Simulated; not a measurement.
# Run report: ZnBr₂, geometry relaxation

ZnBr₂, computed with CCSD/3-21G, RHF, sfX2C.

The geometry comes from this level: PBE0-D4/def2-TZVP. Figures and captions count atoms from 1; the log counts them from 0 in places.

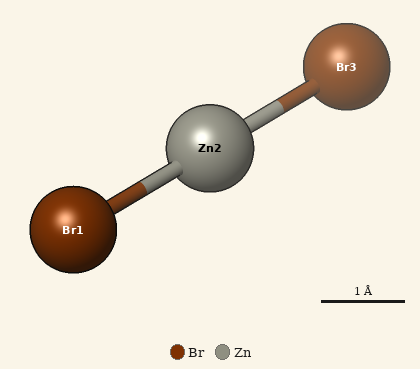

Figure 1. The structure as given in the input (ball-and-stick view, seen at an oblique angle; atoms are numbered from 1 in the order of the input). Sticks mark near contacts.

**The input**
```yaml
crystal:
  periodic: [false, false, false]
  atoms:
    - {symbol: Br, position_ang: [0.976300, 1.836900, 0.727000]}
    - {symbol: Zn, position_ang: [-0.005000, -0.020600, -0.005100]}
    - {symbol: Br, position_ang: [-0.982300, -1.881100, -0.735300]}
basis:
  gaussian:
    orbitals: 3-21G.json
    fitting: {mean_field: def2-universal-jkfit, correlation: cc-pVTZ-rifit}
correlation: {method: ccsd, electrons: all}
accuracy: low
hamiltonian: {pseudopotentials: {relativity: scalar}}
output: {orbitals: {seedname: orbitals}}
relax: {}
```

Command:
```bash
dft run input.yaml --threads 1 --pin off --max-ram 2610MiB --events-out events.jsonl --progress --plain --runs-dir runs
```

**What the program printed**
```
The last accepted step is kept in runs//last_step.txt (removed where the run ends without a failure and the disk answers)
Functional definition: HF
  name "HF"
  exchange = exact_x
  correlation = 0
796 factors; integrals over basis functions are off by at most 2.3e-3 eV
576 factors; integrals over basis functions are off by at most 1.4e2 eV
mean field evaluation 1: about -189144.5485 eV, gradient 1.5e1 eV
mean field evaluation 2: about -189145.4057 eV, gradient 5.6e0 eV
mean field evaluation 4: about -189145.4753 eV, gradient 5.2e-1 eV
mean field evaluation 8: about -189144.5485 eV, gradient 1.5e1 eV
mean field -189145.47769492 eV, -6950.9680978787 hartree, gradient 1.3e-6 eV, S^2 0.000000; 0 other end points of the search recorded, 0 dependent functions left out
reference -189145.47769492 eV, -6950.9680978787 hartree; 50, 50 occupied and 25, 25 virtual orbitals, 576 factors
second order -8.76966681 eV of doubles, -0.00000000 eV of singles
cycle   1  -8.16010422 eV  change    6.1e-1 eV  update   7.7e-2
cycle   2  -8.46055021 eV  change   -3.0e-1 eV  update   2.3e-2
cycle   3  -8.47905199 eV  change   -1.9e-2 eV  update   1.5e-2
cycle   4  -8.46068179 eV  change    1.8e-2 eV  update   4.3e-3
cycle   5  -8.45918096 eV  change    1.5e-3 eV  update   1.9e-3
cycle   6  -8.46074035 eV  change   -1.6e-3 eV  update   6.5e-4
cycle   7  -8.46068673 eV  change    5.4e-5 eV  update   2.0e-4
cycle   8  -8.46056728 eV  change    1.2e-4 eV  update   5.8e-5
cycle   9  -8.46063438 eV  change   -6.7e-5 eV  update   1.9e-5
cycle  10  -8.46064771 eV  change   -1.3e-5 eV  update   4.7e-6
the calculation of the forces begins
relax step   1: F+E_penalty+E_count = -189153.93834263 eV  Δ(F+E_penalty+E_count) = +0.000e0 eV  max|allowed force component| = 9.234e-1 eV/Å  Δτ_max = 0.0000 Å  (45 SCF iters, accepted)
these checks for a lower state are left out or cut short: starts, cluster_reference, orbital_swaps, neighbouring_geometries, increment
796 factors; integrals over basis functions are off by at most 2.3e-3 eV
576 factors; integrals over basis functions are off by at most 1.4e2 eV
mean field evaluation 16: about -189145.5494 eV, gradient 7.0e-2 eV
mean field -189145.54940280 eV, -6950.9707330947 hartree, gradient 1.2e-6 eV, S^2 0.000000; 0 other end points of the search recorded, 0 dependent functions left out
reference -189145.54940280 eV, -6950.9707330947 hartree; 50, 50 occupied and 25, 25 virtual orbitals, 576 factors
second order -8.76359465 eV of doubles, -0.00000000 eV of singles
cycle   1  -8.16625754 eV  change    6.0e-1 eV  update   7.8e-2
cycle   2  -8.46811323 eV  change   -3.0e-1 eV  update   2.3e-2
cycle   3  -8.48629448 eV  change   -1.8e-2 eV  update   1.5e-2
cycle   4  -8.46776376 eV  change    1.9e-2 eV  update   4.4e-3
cycle   5  -8.46638407 eV  change    1.4e-3 eV  update   2.1e-3
cycle   6  -8.46824254 eV  change   -1.9e-3 eV  update   7.2e-4
cycle   7  -8.46813471 eV  change    1.1e-4 eV  update   2.3e-4
cycle   8  -8.46800299 eV  change    1.3e-4 eV  update   6.6e-5
cycle   9  -8.46808475 eV  change   -8.2e-5 eV  update   2.2e-5
cycle  10  -8.46809673 eV  change   -1.2e-5 eV  update   5.4e-6
the calculation of the forces begins
relax step   2: F+E_penalty+E_count = -189154.01749953 eV  Δ(F+E_penalty+E_count) = -7.916e-2 eV  max|allowed force component| = 1.033e-1 eV/Å  Δτ_max = 0.0664 Å  (35 SCF iters, accepted)
these checks for a lower state are left out or cut short: starts, cluster_reference, orbital_swaps, neighbouring_geometries, increment
796 factors; integrals over basis functions are off by at most 2.3e-3 eV
576 factors; integrals over basis functions are off by at most 1.4e2 eV
mean field -189145.54947983 eV, -6950.9707359257 hartree, gradient 1.1e-6 eV, S^2 0.000000; 0 other end points of the search recorded, 0 dependent functions left out
reference -189145.54947983 eV, -6950.9707359257 hartree; 50, 50 occupied and 25, 25 virtual orbitals, 576 factors
second order -8.76280758 eV of doubles, -0.00000000 eV of singles
cycle   1  -8.16716059 eV  change    6.0e-1 eV  update   7.8e-2
cycle   2  -8.46921218 eV  change   -3.0e-1 eV  update   2.3e-2
cycle   3  -8.48735802 eV  change   -1.8e-2 eV  update   1.5e-2
cycle   4  -8.46879669 eV  change    1.9e-2 eV  update   4.4e-3
cycle   5  -8.46744231 eV  change    1.4e-3 eV  update   2.1e-3
cycle   6  -8.46934393 eV  change   -1.9e-3 eV  update   7.2e-4
cycle   7  -8.46922663 eV  change    1.2e-4 eV  update   2.3e-4
cycle   8  -8.46909313 eV  change    1.3e-4 eV  update   6.7e-5
cycle   9  -8.46917703 eV  change   -8.4e-5 eV  update   2.2e-5
cycle  10  -8.46918885 eV  change   -1.2e-5 eV  update   5.5e-6
the calculation of the forces begins
relax step   3: F+E_penalty+E_count = -189154.01866868 eV  Δ(F+E_penalty+E_count) = -1.169e-3 eV  max|allowed force component| = 2.901e-3 eV/Å  Δτ_max = 0.0093 Å  (32 SCF iters, accepted)
796 factors; integrals over basis functions are off by at most 2.3e-3 eV
576 factors; integrals over basis functions are off by at most 1.4e2 eV
mean field evaluation 32: about -189145.5495 eV, gradient 6.2e-4 eV
mean field -189145.54947983 eV, -6950.9707359257 hartree, gradient 1.1e-6 eV, S^2 0.000000; 1 other end points of the search recorded, 0 dependent functions left out
reference -189145.54947983 eV, -6950.9707359257 hartree; 50, 50 occupied and 25, 25 virtual orbitals, 576 factors
second order -8.76280758 eV of doubles, -0.00000000 eV of singles
cycle   1  -8.16716059 eV  change    6.0e-1 eV  update   7.8e-2
cycle   2  -8.46921218 eV  change   -3.0e-1 eV  update   2.3e-2
cycle   3  -8.48735802 eV  change   -1.8e-2 eV  update   1.5e-2
cycle   4  -8.46879669 eV  change    1.9e-2 eV  update   4.4e-3
cycle   5  -8.46744231 eV  change    1.4e-3 eV  update   2.1e-3
cycle   6  -8.46934393 eV  change   -1.9e-3 eV  update   7.2e-4
cycle   7  -8.46922663 eV  change    1.2e-4 eV  update   2.3e-4
cycle   8  -8.46909313 eV  change    1.3e-4 eV  update   6.7e-5
cycle   9  -8.46917703 eV  change   -8.4e-5 eV  update   2.2e-5
cycle  10  -8.46918885 eV  change   -1.2e-5 eV  update   5.5e-6
```

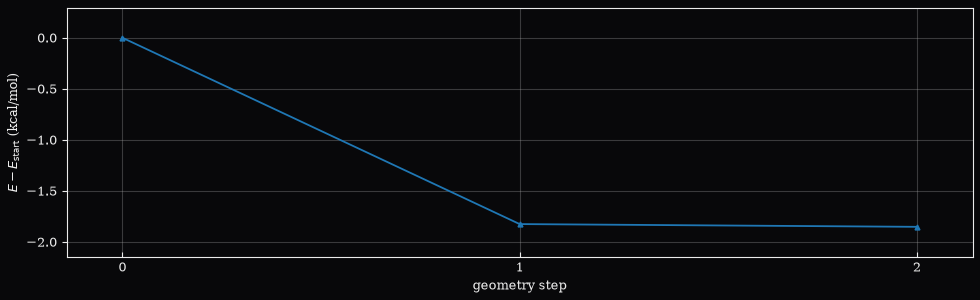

Figure 2. Progress of the relaxation, step by step (the first geometry is step 0 here and step 1 in the log).

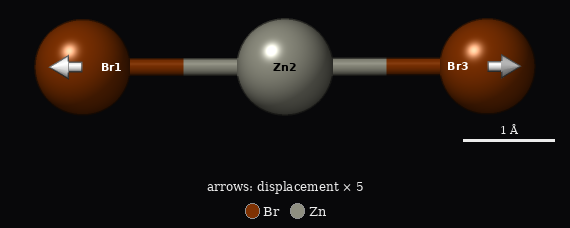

Figure 3. The starting structure with the displacements as white arrows, magnified 5 times (ball-and-stick view, seen at a tilt). The two geometries are laid on each other by the best rigid fit. The largest moves after the best rigid fit, 0.076 Å, are those of Br1 and Br3. Zn stays in place. Distances before and after: Br1–Zn2 2.225 → 2.300 Å. After 2 geometry steps the energy has fallen by 1.85 kcal/mol. The largest force component goes from 0.92 to 0.0029 eV/Å. (Atoms are counted from 1 in the order of the input.)

```
the calculation of the forces begins
Total energy: -189154.01866868 eV, -6951.2819728753 hartree
Relativity: scalar
Atom 0 at     1.009701     1.900058     0.751912 Å, force     0.001577     0.002790     0.001157 eV/Å
Atom 1 at    -0.005206    -0.020498    -0.005203 Å, force    -0.000157     0.000112    -0.000075 eV/Å
Atom 2 at    -1.015495    -1.944360    -0.760109 Å, force    -0.001421    -0.002901    -0.001082 eV/Å
Dipole moment:    -0.001616     0.001156    -0.000773 e Å
```

**Trajectory as extended XYZ (Å, eV, eV/Å), 3 frames, from step=1 to step=3**
```
3
Properties=species:S:1:pos:R:3:forces:R:3 step=1 energy=-189153.93834
Br    0.9763    1.8369    0.7270    0.4880   0.9232   0.3640
Zn   -0.0050   -0.0206   -0.0051   -0.0032   0.0002  -0.0017
Br   -0.9823   -1.8811   -0.7353   -0.4848  -0.9234  -0.3623
3
Properties=species:S:1:pos:R:3:forces:R:3 step=2 energy=-189154.01750
Br    1.0056    1.8923    0.7489    0.0547   0.1033   0.0408
Zn   -0.0051   -0.0205   -0.0052   -0.0006   0.0000  -0.0003
Br   -1.0115   -1.9366   -0.7571   -0.0541  -0.1033  -0.0405
3
Properties=species:S:1:pos:R:3:forces:R:3 step=3 energy=-189154.01867
Br    1.0097    1.9001    0.7519    0.0016   0.0028   0.0012
Zn   -0.0052   -0.0205   -0.0052   -0.0002   0.0001  -0.0001
Br   -1.0155   -1.9444   -0.7601   -0.0014  -0.0029  -0.0011
```

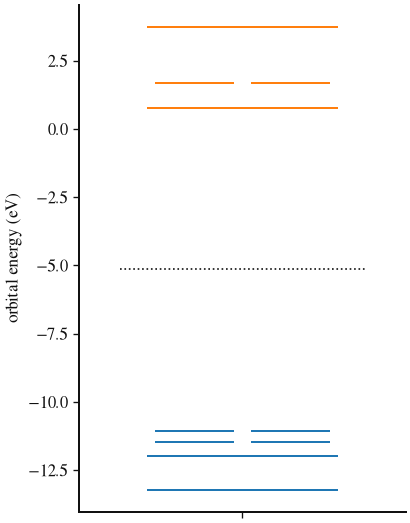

Figure 4. Orbital energies near the frontier (SCF reference); the dotted line parts filled from empty levels, and levels within 0.02 eV of each other stand side by side. Highest filled −11.06 eV, lowest empty 0.77 eV, 11.83 eV apart.

**Results in brief**

- outcome: converged
- total energy: −6951.281973 hartree
- SCF energy: −6950.970736 hartree
- MP2 energy: −6951.292763 hartree
- CCSD energy: −6951.281973 hartree
- correlation energy: −0.311237 hartree
- basis functions: 75
- largest force: 0.003 eV/Å
- T1 diagnostic: 0.007
- SCF solution under orbital rotations: stable
- HOMO of the SCF reference: −11.06 eV
- LUMO of the SCF reference: 0.77 eV
- hardware: 1 thread of Intel Xeon @ 2.50GHz (Skylake/Cascade Lake), 189 GiB of memory available, shared host
- wall time: 6.3 min
- peak memory: 0.58 GiB

**Remarks**

Notes on the run: basis not made for relativity. The input asks for low accuracy.
